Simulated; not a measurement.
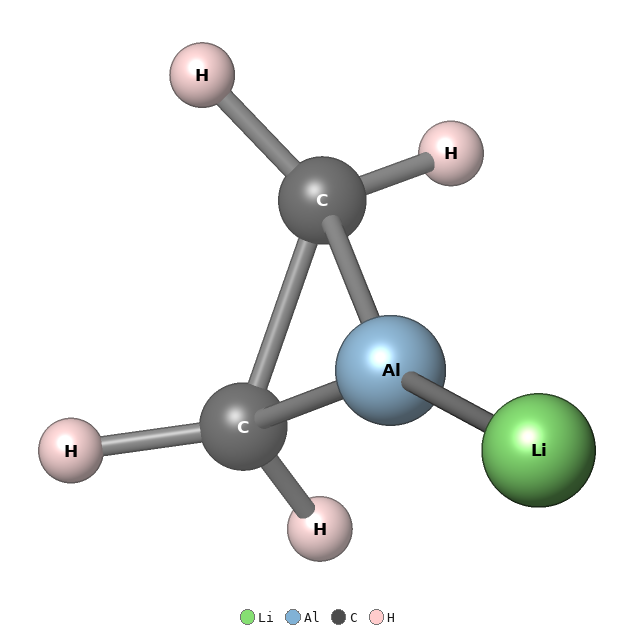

Atoms fade into the background with distance from the viewer. Computed geometry: PBE-D4/def2-SVP optimisation. No frequency run is at hand to confirm it as a minimum.

List the symmetry elements and name the point group.

It has 1 C2 axis and 2 mirror planes, so the point group is C2v. The group has 4 operations. The geometry is achiral, and symmetry allows a dipole moment.

Run time: the calculation behind this (8 atoms in its input) took 6.5 s of wall time on 2 threads of AMD EPYC 9B45. The host was shared, so the time is rough. The program was a development build.
